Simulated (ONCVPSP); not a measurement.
# Pseudopotential generation for Cs

Caesium (Cs, Z = 55), core [Kr] 4d10, reference valence 5s2 5p6 6s1, valence charge 9. Computed at this level: ONCV potential, PBE, scalar-relativistic, made with ONCVPSP 4.0.1.

### Input
```
# ATOM AND REFERENCE CONFIGURATION
# atsym  z   nc   nv     iexc    psfile
  Cs 55.00    9    3        4      upf
#
#   n    l    f
    1    0    2.00
    2    0    2.00
    2    1    6.00
    3    0    2.00
    3    1    6.00
    3    2   10.00
    4    0    2.00
    4    1    6.00
    4    2   10.00
    5    0    2.00
    5    1    6.00
    6    0    1.00
#
# PSEUDOPOTENTIAL AND OPTIMIZATION
# lmax
    2
#
#   l,   rc,      ep,       ncon, nbas, qcut
    0    2.65    0.00    4    8    4.20
    1    2.95    0.00    4    8    4.90
    2    2.40    0.47    4    7    3.60
#
# LOCAL POTENTIAL
# lloc, lpopt,  rc(5),   dvloc0
    4    5    2.15    0.00
#
# VANDERBILT-KLEINMAN-BYLANDER PROJECTORs
# l, nproj, debl
    0    2    1.90
    1    1    1.80
    2    2    1.90
#
# MODEL CORE CHARGE
# icmod, fcfact, rcfact
    3    4.25    1.20
#
# LOG DERIVATIVE ANALYSIS
# epsh1, epsh2, depsh
   -2.00    5.00    0.02
#
# OUTPUT GRID
# rlmax, drl
    6.00    0.01
#
# TEST CONFIGURATIONS
# ncnf
    4
# nvcnf
#   n    l    f
    3
    5    0    2.00
    5    1    6.00
    6    0    0.00
#
    3
    5    0    2.00
    5    1    6.00
    6    0    0.50
#
    4
    5    0    2.00
    5    1    6.00
    6    0    0.00
    6    1    1.00
#
    3
    5    0    2.00
    5    1    5.00
    6    0    1.00
#
```

Hardware: 1 CPU thread, shared host.

Command:
```bash
oncvpsp.x < Cs.dat > Cs.out
```

### Output (extracts)
```
ONCVPSP  (Optimized Norm-Conservinng Vanderbilt PSeudopotential)
scalar-relativistic version 4.0.1

#   n    l    f        energy (Ha)
    1    0    2.00    -1.3156316E+03
    2    0    2.00    -2.0636953E+02
    2    1    6.00    -1.8511681E+02
    3    0    2.00    -4.2903086E+01
    3    1    6.00    -3.6064756E+01
    3    2   10.00    -2.6030661E+01
    4    0    2.00    -8.0956195E+00
    4    1    6.00    -5.9097140E+00
    4    2   10.00    -2.7285956E+00
    5    0    2.00    -9.8238832E-01
    5    1    6.00    -4.9678609E-01
    6    0    1.00    -7.6670109E-02

Reference configufation results
  iterations    27
  all-electron total energy (Ha)   -7.78693031D+03

Begin loop to  construct optimized pseudo wave functions
and semi-local pseudopoentials for all angular momenta

Calculating optimized projector #   1

 for l=   0

    Fraction of norm inside rc  0.926724
    Optimizing pswf for qcut=   4.21 a_B^-1,  ecut=   8.84 Ha
    Residual kinetic energy error=  1.24D-05 Ha

    Energy error per electron        Cutoff
         Ha          eV             Ha
         0.01000     0.27211        4.37
         0.00100     0.02721        6.32
         0.00010     0.00272        7.63
         0.00001     0.00027       10.04

Calculating optimized projector #   2

 for l=   0

    Fraction of norm inside rc  0.038815
    Optimizing pswf for qcut=   4.21 a_B^-1,  ecut=   8.84 Ha
    Residual kinetic energy error=  6.08D-06 Ha

    Energy error per electron        Cutoff
         Ha          eV             Ha
         0.01000     0.27211        1.39
         0.00100     0.02721        5.19
         0.00010     0.00272        7.06
         0.00001     0.00027        8.95

Calculating optimized projector #   1

 for l=   1

    Fraction of norm inside rc  0.876800
    Optimizing pswf for qcut=   4.89 a_B^-1,  ecut=  11.97 Ha
    Residual kinetic energy error=  5.29D-08 Ha

    Energy error per electron        Cutoff
         Ha          eV             Ha
         0.01000     0.27211        2.75
         0.00100     0.02721        3.96
         0.00010     0.00272        7.37
         0.00001     0.00027        9.15

WARNING wellstate: moderately localized bound state found for n= 5 l=  2
WARNING scattering state with energy  0.05000000
WARNING will be used for the first projector

   Wellstate for l =  2  n =  5
     eigenvalue =   0.0500
     asymptotic potential =   0.5500
     half-point radius =  6.1442

   Wellstate for l =  2  n =  7
     eigenvalue =   1.9500
     asymptotic potential =   2.4500
     half-point radius =  4.6327

Calculating optimized projector #   1

 for l=   2

    Fraction of norm inside rc  0.266267
    Optimizing pswf for qcut=   3.59 a_B^-1,  ecut=   6.45 Ha
    Residual kinetic energy error=  8.24D-06 Ha

    Energy error per electron        Cutoff
         Ha          eV             Ha
         0.01000     0.27211        2.91
         0.00100     0.02721        4.22
         0.00010     0.00272        5.26
         0.00001     0.00027        6.75

Calculating optimized projector #   2

 for l=   2

    Fraction of norm inside rc  0.146461
    Optimizing pswf for qcut=   3.59 a_B^-1,  ecut=   6.45 Ha
    Residual kinetic energy error=  1.67D-04 Ha

    Energy error per electron        Cutoff
         Ha          eV             Ha
         0.01000     0.27211        4.69
         0.00100     0.02721        5.56
         0.00010     0.00272       19.58
         0.00001     0.00027       39.68

Construct Vanderbilt / Kleinmman-Bylander projectors

B matrix Hermiticity error, ll=   0
   1   2    3.8120E-05

  Orthonormal projector coefficients  3.8106E+00  5.8524E-01

B matrix Hermiticity error, ll=   2
   1   2   -9.1654E-05

  Orthonormal projector coefficients  1.5949E+00  2.5472E-01

Model core correction analysis
  based on d2Exc/dn_idn_j

d2excae - all-electron derivatives

   -2.477404D-02   -2.093954D-02   -1.413770D-03
   -2.093950D-02   -2.122553D-02   -2.696900D-03
   -1.412604D-03   -2.692987D-03   -3.025167D-02

d2excps - pseudofunction derivatives with no core correction

   -3.248554D-02   -2.425009D-02   -2.001722D-03
   -2.425100D-02   -2.285991D-02   -2.981341D-03
   -2.000887D-03   -2.977453D-03   -3.030057D-02

rms 2nd derivative error    3.071736E-03

rmatch, rhocmatch    1.3446    2.1438

Teter function model core charge with specified parameters

d2excps - pseudofunction derivatives with core correction

   -2.482687D-02   -2.102180D-02   -1.472274D-03
   -2.102183D-02   -2.124346D-02   -2.751886D-03
   -1.471119D-03   -2.747977D-03   -3.026424D-02

rms 2nd derivative error    5.745325E-05

Pseudoatom total energy  -20.513253

Diagnostic tests using Vanderbilt-Kleinman-Bylander pseudopotentials
  1 or more projectors used as specified by nproj input data

   l    rcore       rmatch      e in        delta e   norm test  slope test

   0   2.6592474   2.7399880  -0.9823883   0.0000002   1.0000753   1.0000734
   0   2.6592474   2.7399880  -0.0766701   0.0000005   1.0000163   1.0000138

   1   2.9615727   3.0514925  -0.4967861  -0.0000003   0.9999986   1.0000008

   2   2.4021110   2.4750443   0.0500000   0.0000026   1.0000645   1.0000645
   2   2.4021110   2.4750443   1.9500000   0.0000066   1.0002010   1.0002010

 Testing for bound ghosts
   n   l    E NL Schr. Eq   E Basis Diag.   E Cutoff

   1   0       -0.982388       -0.982388     37.35
   2   0       -0.076670       -0.042476     37.35

   2   1       -0.496786       -0.496782     25.49

   3   2       -0.014106        0.022973     44.44

 Testing for highly-localized positive-energy ghosts
       l    <radius>/rc     E Basis Diag.   E Cutoff

       0        0.819222        3.238963     37.35  WARNING - GHOST(+)

Test configuration 0

   n   l     f        eae           eps        diff
   1   0  2.0000-1315.63155472
   2   0  2.0000 -206.36953090
   2   1  6.0000 -185.11681174
   3   0  2.0000  -42.90308616
   3   1  6.0000  -36.06475557
   3   2 10.0000  -26.03066084
   4   0  2.0000   -8.09561948
   4   1  6.0000   -5.90971403
   4   2 10.0000   -2.72859562
   5   0  2.0000   -0.98238832   -0.98238811    2.03D-07
   5   1  6.0000   -0.49678609   -0.49678641   -3.17D-07
   6   0  1.0000   -0.07667011   -0.07666964    4.67D-07

    Total energies and differences
      AE_ref= -7.78693031D+03  AE_tst= -7.78693031D+03  dif=  0.00D+00
      PS_ref= -2.05132530D+01  PS_tst= -2.05132530D+01  dif= -2.84D-14
      PSP excitation error=  2.84D-14

Test configuration 1

   n   l     f        eae           eps        diff
   1   0  2.0000-1315.82460355
   2   0  2.0000 -206.56249833
   2   1  6.0000 -185.30976430
   3   0  2.0000  -43.09603761
   3   1  6.0000  -36.25770439
   3   2 10.0000  -26.22361763
   4   0  2.0000   -8.28834043
   4   1  6.0000   -6.10238398
   4   2 10.0000   -2.92114000
   5   0  2.0000   -1.17371570   -1.17376030   -4.46D-05
   5   1  6.0000   -0.68612046   -0.68603167    8.88D-05

    Total energies and differences
      AE_ref= -7.78693031D+03  AE_tst= -7.78678833D+03  dif=  1.42D-01
      PS_ref= -2.05132530D+01  PS_tst= -2.03712652D+01  dif=  1.42D-01
      PSP excitation error= -7.64D-06

Test configuration 2

   n   l     f        eae           eps        diff
   1   0  2.0000-1315.72140573
   2   0  2.0000 -206.45934914
   2   1  6.0000 -185.20662506
   3   0  2.0000  -42.99289667
   3   1  6.0000  -36.15456517
   3   2 10.0000  -26.12047336
   4   0  2.0000   -8.18534318
   4   1  6.0000   -5.99941888
   4   2 10.0000   -2.81825321
   5   0  2.0000   -1.07160835   -1.07162901   -2.07D-05
   5   1  6.0000   -0.58532635   -0.58529757    2.88D-05
   6   0  0.5000   -0.14088201   -0.14088153    4.73D-07

    Total energies and differences
      AE_ref= -7.78693031D+03  AE_tst= -7.78687627D+03  dif=  5.40D-02
      PS_ref= -2.05132530D+01  PS_tst= -2.04592033D+01  dif=  5.40D-02
      PSP excitation error= -2.86D-06

Test configuration 3

   n   l     f        eae           eps        diff
   1   0  2.0000-1315.67832270
   2   0  2.0000 -206.41633766
   2   1  6.0000 -185.16358966
   3   0  2.0000  -42.94996069
   3   1  6.0000  -36.11162617
   3   2 10.0000  -26.07753464
   4   0  2.0000   -8.14242884
   4   1  6.0000   -5.95649331
   4   2 10.0000   -2.77530781
   5   0  2.0000   -1.02874967   -1.02761093    1.14D-03
   5   1  6.0000   -0.54196213   -0.54080753    1.15D-03
   6   1  1.0000   -0.04760670   -0.04767132   -6.46D-05

    Total energies and differences
      AE_ref= -7.78693031D+03  AE_tst= -7.78687993D+03  dif=  5.04D-02
      PS_ref= -2.05132530D+01  PS_tst= -2.04632855D+01  dif=  5.00D-02
      PSP excitation error=  4.20D-04

Test configuration 4

   n   l     f        eae           eps        diff
   1   0  2.0000-1316.02341120
   2   0  2.0000 -206.75842390
   2   1  6.0000 -185.50607633
   3   0  2.0000  -43.29002562
   3   1  6.0000  -36.45173131
   3   2 10.0000  -26.41772378
   4   0  2.0000   -8.47878698
   4   1  6.0000   -6.29245541
   4   2 10.0000   -3.10990753
   5   0  2.0000   -1.33034143   -1.33050141   -1.60D-04
   5   1  5.0000   -0.82498474   -0.82515890   -1.74D-04
   6   0  1.0000   -0.27005690   -0.26995842    9.85D-05

    Total energies and differences
      AE_ref= -7.78693031D+03  AE_tst= -7.78627379D+03  dif=  6.57D-01
      PS_ref= -2.05132530D+01  PS_tst= -1.98564494D+01  dif=  6.57D-01
      PSP excitation error= -2.75D-04
```

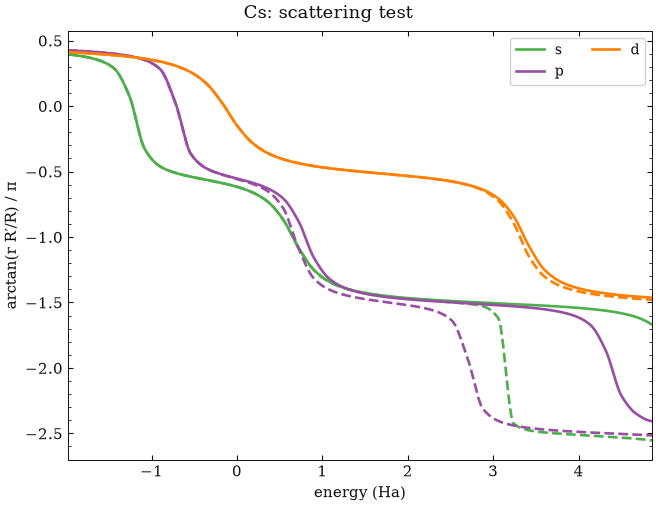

Unwrapped phase arctan(r R′/R) in units of π against energy, all-electron (solid) and pseudo (dashed); the pseudo phase is matched to the all-electron one at the reference energy. Here R(r) is the radial function. A near-vertical step is a level narrower than the spacing of the points behind the curves. Not drawn: f: not judged.

- Ghost states: Going away from the reference energies, the phases part by more than π/2 in: s at about 3.1 Ha (above its reference energy, pseudo phase lower, at the flagged ghost); p at about 2.7 Ha (above its reference energy, pseudo phase lower). Such a step is either a state that only one of the two atoms has or an ordinary level shifted in energy. The separate test gives: no bound ghost flagged; GHOST(+) flagged for s at 88.1 eV.
- Range over which the phases agree within 0.05 rad: s: up to about 2.7 Ha; p: up to about 0.3 Ha; d: up to about 3.0 Ha.

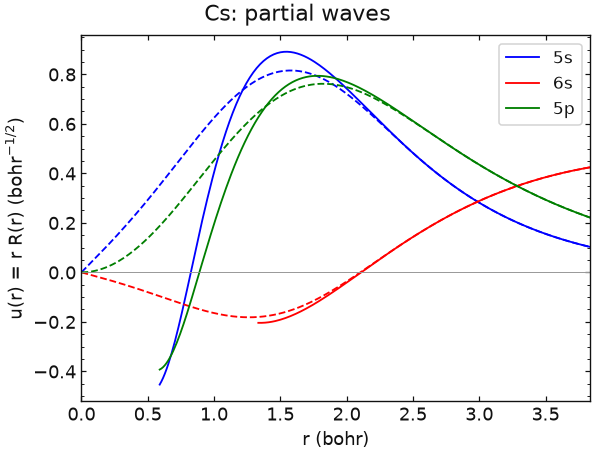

All-electron valence functions (solid) with their pseudo partners (dashed). The innermost oscillations of some all-electron curves aren't drawn. Reference configuration 5s2 5p6 6s1.

- Matching radii: 5s at 2.65 bohr; 6s at 2.65 bohr; 5p at 2.95 bohr. The curves merge smoothly, so the plot gives these only roughly.
- Nodes of the pseudo-waves: 5s has no node; 6s has a node at about 2.1 bohr; 5p has no node. A node in 6s is expected, since a lower shell of the same l is also in the valence and the two must stay orthogonal.
- Cutoffs needed: 6.3 Ha (loose) and 7.6 Ha (tight), as the cutoffs at which the residual kinetic energy of the hardest occupied pseudo-wave falls to 1 and 0.1 mHa per electron.

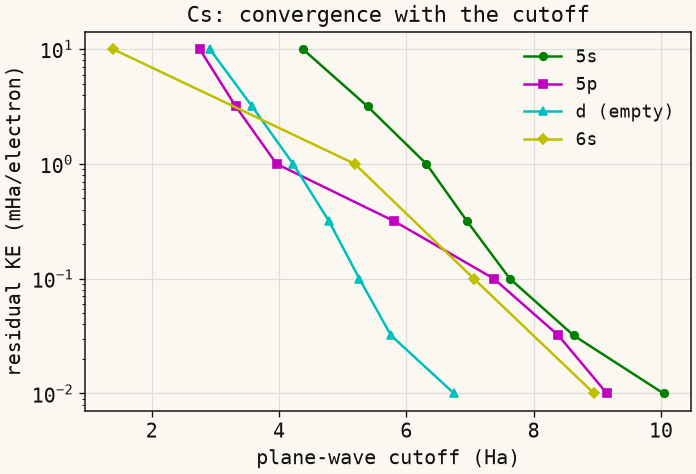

Residual kinetic energy of the pseudo-waves (the first of each channel, and further valence shells) beyond the plane-wave cutoff, as the generator prints it.

- Cutoffs for the occupied states: 6.3 Ha for 1 mHa and 7.6 Ha for 0.1 mHa per electron. The first is set by 5s.
- Cutoffs for 1 mHa per electron: 5s: 6.3 Ha; 6s: 5.2 Ha; d (empty): 4.2 Ha; 5p: 4.0 Ha.
- Hardest wave at 1 mHa per electron: 5s, with rc = 2.65 bohr and qcut = 4.2 1/bohr. The optimisation minimises, but can't always remove, the kinetic energy above qcut²/2 = 8.8 Ha, and a larger rc would as a rule soften the wave at some cost in transferability.

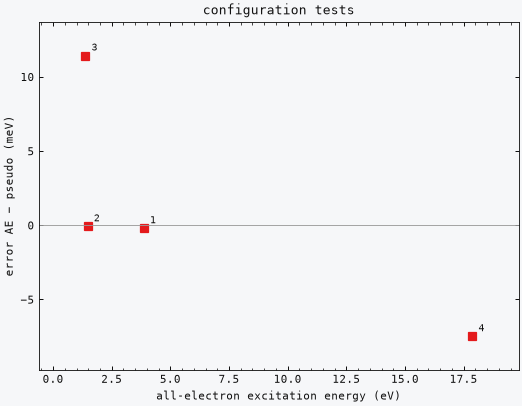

Errors, all-electron minus pseudo, of the energies of valence configurations relative to the unpolarised reference 5s2 5p6 6s1. Points: 1 = 5s2 5p6 6s0; 2 = 5s2 5p6 6s0.5; 3 = 5s2 5p6 6s0 6p1; 4 = 5s2 5p5 6s1.

- Worst configuration: 5s2 5p6 6s0 6p1 (neutral): the error is +11 meV on an all-electron energy of +1.37 eV relative to the reference, or 0.83 %.
- Configurations within 10 meV and within 50 meV: 3 and 4 of 4.
- Errors in meV: 5s2 5p6 6s0: -0.2; 5s2 5p6 6s0.5: -0.1; 5s2 5p6 6s0 6p1: +11; 5s2 5p5 6s1: -7.5.

### Summary

- outcome: generated, with a spurious state above the valence levels
- cutoffs needed: 6.3 Ha and 7.6 Ha (the cutoffs at which the residual kinetic energy of the hardest occupied pseudo-wave falls to 1 and 0.1 mHa per electron)
- ghost test: no bound ghost flagged; GHOST(+) flagged for s at 88.1 eV
- largest excitation error: +11 meV (all-electron minus pseudo) for 5s2 5p6 6s0 6p1, out of 4 test configurations
- rms error of d²Exc/dni dnj: 3.07 mHa without and 0.06 mHa with the model core
- clearest signs, in the scattering phases, of states that the all-electron atom lacks: s near 3.2 Ha
- range over which the phases arctan(r R′/R) at the test radius agree within 0.05 rad (a looser test near the poles than one of phase shifts): s: up to about 2.7 Ha; p: up to about 0.3 Ha; d: up to about 3.0 Ha; f: not judged, local potential alone
- wall time: 3 s

### Remarks

The scattering phases show an s state near 3.2 Ha, 3.3 Ha above the channel's reference energy, that the all-electron atom lacks; it spoils states at that energy. Warnings of the program, in the generation or the tests: wellstate: moderately localized bound state found for n= 5 l= 2.
